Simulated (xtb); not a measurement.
**Run report: SnH$_{2}$BrCl, geometry relaxation (part 1 of 3)**

System: SnH$_{2}$BrCl, SMILES [Cl][SnH2][Br].
Method: GFN2-xTB (xtb 6.7.1).

The geometry comes from this level: PBE0-D4/def2-TZVP.

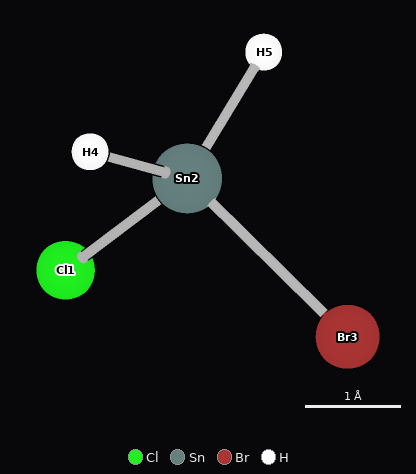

Figure 1. The starting structure (ball-and-stick view, seen at a tilt; atoms are numbered from 1 in the order of the input). Sticks mark near contacts.

**Input file (mol.xyz)**
```
5
BrClH2Sn
Cl    -2.002900     0.518300    -0.750000
Sn     0.075000     0.078400     0.180100
Br     1.214000    -1.511400    -1.319800
H     -0.186800    -0.690000     1.669300
H      0.950600     1.531000     0.178900
```

**File .CHRG**
```
0
```

**File .UHF**
```
0
```

Run as:
```bash
xtb mol.xyz --ohess vtight > mol.out 2> xtb.err
```

**The program's output**
```
* xtb version 6.7.1
   ID    Z sym.   atoms
    1   17 Cl     1
    2   50 Sn     2
    3   35 Br     3
    4    1 H      4, 5

           -------------------------------------------------
          |                Calculation Setup                |
           -------------------------------------------------

          program call               : xtb mol.xyz --ohess vtight
          coordinate file            : mol.xyz
          omp threads                :                     1

           -------------------------------------------------
          |                 G F N 2 - x T B                 |
           -------------------------------------------------

      * Hamiltonian:
        H0-scaling (s, p, d)           1.850000    2.230000    2.230000
        zeta-weighting                 0.500000
      * Dispersion:
        s8                             2.700000
        a1                             0.520000
        a2                             5.000000
        s9                             5.000000
      * Repulsion:
        kExp                           1.500000    1.000000
        rExp                           1.000000
      * Coulomb:
        alpha                          2.000000
        third order                    shell-resolved
        anisotropic                    true
        a3                             3.000000
        a5                             4.000000
        cn-shift                       1.200000
        cn-exp                         4.000000
        max-rad                        5.000000

          ...................................................
          :                      SETUP                      :
          :.................................................:
          :  # basis functions                  32          :
          :  # atomic orbitals                  29          :
          :  # shells                           11          :
          :  # electrons                        20          :
          :  max. iterations                   250          :
          :  Hamiltonian                  GFN2-xTB          :
          :  restarted?                      false          :
          :  GBSA solvation                  false          :
          :  PC potential                    false          :
          :  electronic temp.          300.0000000     K    :
          :  accuracy                    1.0000000          :
          :  -> integral cutoff          0.2500000E+02      :
          :  -> integral neglect         0.1000000E-07      :
          :  -> SCF convergence          0.1000000E-05 Eh   :
          :  -> wf. convergence          0.1000000E-03 e    :
          :  Broyden damping             0.4000000          :
          :  net charge                          0          :
          :  unpaired electrons                  0          :
          ...................................................

 iter      E             dE          RMSdq      gap      omega  full diag
   1    -11.3460152 -0.113460E+02  0.142E+01    3.29       0.0  T
   2    -11.1401464  0.205869E+00  0.234E+01    4.58       1.0  T
   3    -11.7622780 -0.622132E+00  0.960E+00    4.32       1.0  T
   4    -11.8267572 -0.644793E-01  0.278E+00    3.78       1.0  T
   5    -11.8209628  0.579439E-02  0.381E+00    3.48       1.0  T
   6    -11.8335310 -0.125681E-01  0.991E-01    3.69       1.0  T
   7    -11.8338857 -0.354731E-03  0.695E-01    3.70       1.0  T
   8    -11.8338114  0.743315E-04  0.607E-01    3.74       1.0  T
   9    -11.8341858 -0.374445E-03  0.319E-01    3.71       1.0  T
  10    -11.8342501 -0.642904E-04  0.179E-01    3.68       1.0  T
  11    -11.8342874 -0.373338E-04  0.615E-02    3.69       1.0  T
  12    -11.8342910 -0.361957E-05  0.189E-02    3.70       2.4  T
  13    -11.8342911 -0.387482E-07  0.230E-02    3.70       1.9  T
  14    -11.8342916 -0.540833E-06  0.304E-03    3.70      14.7  T
  15    -11.8342916 -0.237125E-07  0.168E-03    3.70      26.6  T
  16    -11.8342916 -0.108445E-08  0.804E-04    3.70      55.6  T
  17    -11.8342916  0.508289E-09  0.985E-04    3.70      45.4  T

   *** convergence criteria satisfied after 17 iterations ***

         #    Occupation            Energy/Eh            Energy/eV
      -------------------------------------------------------------
         1        2.0000           -1.0666475             -29.0250
       ...           ...                  ...                  ...
         4        2.0000           -0.4896523             -13.3241
         5        2.0000           -0.4773601             -12.9896
         6        2.0000           -0.4740806             -12.9004
         7        2.0000           -0.4484667             -12.2034
         8        2.0000           -0.4473588             -12.1733
         9        2.0000           -0.4345039             -11.8235
        10        2.0000           -0.4322261             -11.7615 (HOMO)
        11                         -0.2962485              -8.0613 (LUMO)
        12                         -0.1870877              -5.0909
        13                         -0.1609133              -4.3787
        14                         -0.1388528              -3.7784
        15                         -0.0746203              -2.0305
       ...                                ...                  ...
        29                          0.9092188              24.7411
      -------------------------------------------------------------
                  HL-Gap            0.1359775 Eh            3.7001 eV
             Fermi-level           -0.3642373 Eh           -9.9114 eV

 SCC (total)                   0 d,  0 h,  0 min,  0.007 sec
 SCC setup                      ...        0 min,  0.000 sec (  1.127%)
 Dispersion                     ...        0 min,  0.000 sec (  0.368%)
 classical contributions        ...        0 min,  0.000 sec (  0.071%)
 integral evaluation            ...        0 min,  0.001 sec ( 12.478%)
 iterations                     ...        0 min,  0.005 sec ( 65.113%)
 molecular gradient             ...        0 min,  0.001 sec ( 19.555%)
 printout                       ...        0 min,  0.000 sec (  1.097%)

         :::::::::::::::::::::::::::::::::::::::::::::::::::::
         ::                     SUMMARY                     ::
         :::::::::::::::::::::::::::::::::::::::::::::::::::::
         :: total energy             -11.823982763873 Eh    ::
         :: gradient norm              0.012742950472 Eh/a0 ::
         :: HOMO-LUMO gap              3.700137156485 eV    ::
         ::.................................................::
         :: SCC energy               -11.834290154770 Eh    ::
         :: -> isotropic ES            0.002212192979 Eh    ::
         :: -> anisotropic ES         -0.000005284347 Eh    ::
         :: -> anisotropic XC         -0.006127910329 Eh    ::
         :: -> dispersion             -0.003595612878 Eh    ::
         :: repulsion energy           0.010307390897 Eh    ::
         :: add. restraining           0.000000000000 Eh    ::
         :: total charge               0.000000000000 e     ::
         :::::::::::::::::::::::::::::::::::::::::::::::::::::

      -----------------------------------------------------------
     |                   =====================                   |
     |                        A N C O P T                        |
     |                   =====================                   |
     |               Approximate Normal Coordinate               |
     |                Rational Function Optimizer                |
      -----------------------------------------------------------

          ...................................................
          :                      SETUP                      :
          :.................................................:
          :   optimization level         verytight          :
          :   max. optcycles                   200          :
          :   ANC micro-cycles                  20          :
          :   degrees of freedom                 9          :
          :.................................................:
          :   RF solver                   davidson          :
          :   write xtbopt.log                true          :
          :   linear?                        false          :
          :   energy convergence         0.1000000E-06 Eh   :
          :   grad. convergence          0.2000000E-03 Eh/α :
          :   maximum RF displ.          1.0000000          :
          :   Hlow (freq-cutoff)         0.1000000E-01      :
          :   Hmax (freq-cutoff)         5.0000000          :
          :   S6 in model hess.         20.0000000          :
          ...................................................

generating ANC from exact Hessian ...
Using Lindh-Hessian (1995)
 Shifting diagonal of input Hessian by    9.2354373754674635E-003
 Lowest  eigenvalues of input Hessian
    0.000000    0.000000    0.000000    0.000000    0.000000    0.000000
    0.010000    0.010125    0.010566    0.010681    0.011747    0.050701
    0.099821    0.160150    0.224759
 Highest eigenvalues
    0.010681    0.011747    0.050701    0.099821    0.160150    0.224759

........................................................................
.............................. CYCLE    1 ..............................
........................................................................

 iter      E             dE          RMSdq      gap      omega  full diag
   1    -11.8342916 -0.118343E+02  0.246E-04    3.70       0.0  T
   2    -11.8342916  0.362910E-10  0.211E-04    3.70     212.1  T
   3    -11.8342916 -0.733777E-10  0.956E-05    3.70     468.0  T
     SCC iter.                  ...        0 min,  0.001 sec
     gradient                   ...        0 min,  0.001 sec
 * total energy  :   -11.8239828 Eh     change       -0.7961809E-09 Eh
   gradient norm :     0.0127447 Eh/α   predicted     0.0000000E+00 (-100.00%)
   displ. norm   :     0.3650388 α      lambda       -0.2804250E-02
   maximum displ.:     0.2713628 α      in ANC's #5, #4, #7, ...

........................................................................
.............................. CYCLE    2 ..............................
........................................................................

 iter      E             dE          RMSdq      gap      omega  full diag
   1    -11.8319158 -0.118319E+02  0.375E+00    3.61       0.0  T
   2    -11.8331582 -0.124244E-02  0.154E+00    3.55       1.0  T
   3    -11.8318450  0.131323E-02  0.124E+00    3.49       1.0  T
   4    -11.8334501 -0.160507E-02  0.535E-01    3.54       1.0  T
   5    -11.8335374 -0.873614E-04  0.115E-01    3.53       1.0  T
   6    -11.8335450 -0.761700E-05  0.435E-02    3.52       1.0  T
   7    -11.8335456 -0.507003E-06  0.178E-02    3.53       2.5  T
   8    -11.8335458 -0.245500E-06  0.902E-03    3.53       5.0  T
   9    -11.8335459 -0.951738E-07  0.488E-03    3.53       9.2  T
  10    -11.8335459 -0.562729E-08  0.561E-03    3.53       8.0  T
  11    -11.8335459 -0.256852E-07  0.878E-04    3.52      51.0  T
  12    -11.8335459 -0.384292E-09  0.549E-04    3.52      81.4  T
     SCC iter.                  ...        0 min,  0.003 sec
     gradient                   ...        0 min,  0.001 sec
 * total energy  :   -11.8239266 Eh     change        0.5616455E-04 Eh
   gradient norm :     0.0172142 Eh/α   predicted    -0.1588962E-02 (*******%)
   displ. norm   :     0.1644021 α      lambda       -0.1815777E-02
   maximum displ.:     0.0945443 α      in ANC's #5, #4, #2, ...

........................................................................
.............................. CYCLE    3 ..............................
........................................................................

 iter      E             dE          RMSdq      gap      omega  full diag
   1    -11.8342461 -0.118342E+02  0.203E+00    3.58       0.0  T
   2    -11.8346195 -0.373404E-03  0.689E-01    3.65       1.0  T
   3    -11.8345682  0.513691E-04  0.367E-01    3.67       1.0  T
   4    -11.8345938 -0.256186E-04  0.260E-01    3.65       1.0  T
   5    -11.8346468 -0.530487E-04  0.656E-02    3.66       1.0  T
   6    -11.8346484 -0.160780E-05  0.370E-02    3.66       1.2  T
   7    -11.8346494 -0.979237E-06  0.163E-02    3.66       2.7  T
   8    -11.8346497 -0.302460E-06  0.105E-02    3.66       4.2  T
   9    -11.8346498 -0.107955E-06  0.370E-03    3.66      12.1  T
  10    -11.8346498 -0.967637E-08  0.233E-03    3.66      19.2  T
  11    -11.8346498 -0.264797E-08  0.669E-04    3.66      66.8  T
  12    -11.8346498 -0.161000E-09  0.496E-04    3.66      90.2  T
     SCC iter.                  ...        0 min,  0.003 sec
     gradient                   ...        0 min,  0.001 sec
 * total energy  :   -11.8247401 Eh     change       -0.8135363E-03 Eh
   gradient norm :     0.0034614 Eh/α   predicted    -0.9324266E-03 (  14.61%)
   displ. norm   :     0.0720889 α      lambda       -0.1445079E-03
   maximum displ.:     0.0585978 α      in ANC's #5, #6, #7, ...

........................................................................
.............................. CYCLE    4 ..............................
........................................................................
```

The xtb run behind this (5 atoms in its input) took 0.21 s of wall time on one thread of Arm Neoverse N1. The host was shared, so the time is rough.
